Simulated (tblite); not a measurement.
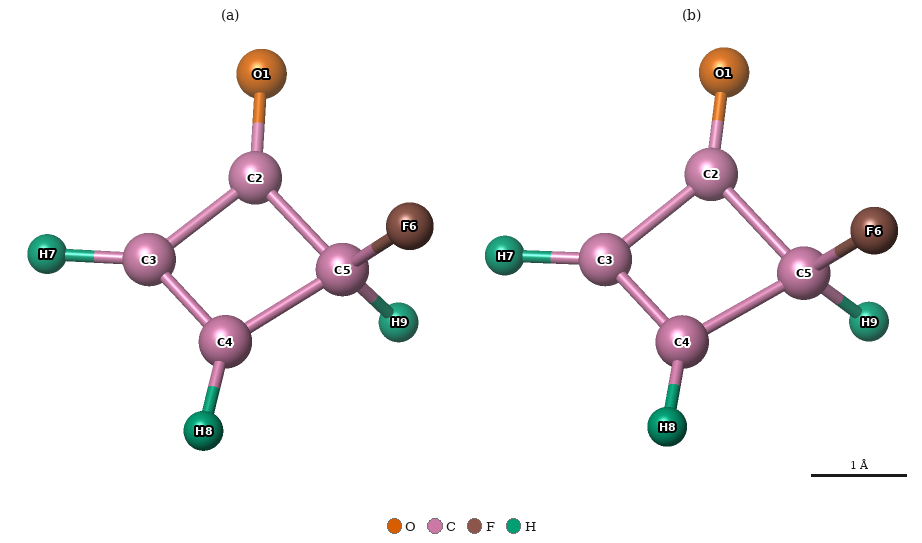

The structure of C4H3FO before (left) and after (right) a relaxation, at one scale.

Style: ball-and-stick. Shown at a tilt.

Theory: GFN2-xTB geometry optimisation, gas phase in tblite 0.8.0. 

### What changed between the two?

After 36 geometry steps the energy has fallen by 9.35 kcal/mol. The atom that moves furthest after the best rigid fit is H9 (0.10 Å). Largest moves by element: H 0.10 Å, O 0.09 Å, F 0.08 Å, C 0.07 Å. Near-neighbour distances that change, for instance: C2–C5 1.489 → 1.563 Å, O1–C2 1.251 → 1.190 Å, C4–C5 1.475 → 1.512 Å, C3–C4 1.309 → 1.342 Å. Bond angles that change, for instance: C4–C5–H9 108.5° → 117.0°, F6–C5–H9 115.4° → 107.1°, C2–C5–H9 110.2° → 116.4°. Cost: 0.11 s on 1 thread of AMD EPYC 7R43 64-Core Processor, with other jobs on the host.
